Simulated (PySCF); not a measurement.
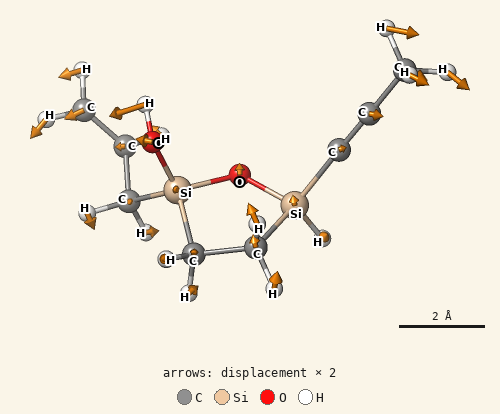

A relaxation of C8H14O2Si2. The starting structure is drawn; orange arrows show the displacements, 2 times their true length. The two geometries are superimposed by the best rigid fit.

A ball-and-stick model, seen at a tilt.

The start comes from GFN2-xTB. Its atoms were then displaced at random by about 0.01 Å.

Computed with PySCF 2.14.0, density-fitted response routines, PBE0-D3(BJ)/def2-SVP geometry optimisation, gas phase. 

Which element moves most?

Hydrogen: up to 0.53 Å, against 0.31 Å for carbon.

What happened in the run?

Over 11 geometry steps the energy falls by 0.387 eV. An H atom moves most after the best rigid fit: 0.53 Å. By element the largest moves are H 0.53 Å, C 0.31 Å, O 0.23 Å, Si 0.14 Å. Some distances before and after: C–Si 1.949 → 1.882 Å, O–Si 1.614 → 1.679 Å, O–Si 1.605 → 1.660 Å, C–H 1.069 → 1.102 Å. Among the angles between lasting bonds that change: Si–O–H 120.5° → 113.5°, C–Si–H 114.2° → 108.5°, C–Si–O 108.2° → 111.8°. The run took 10 min on 2 threads of Intel(R) Xeon(R) Platinum 8175M CPU @ 2.50GHz, with other jobs on the host.
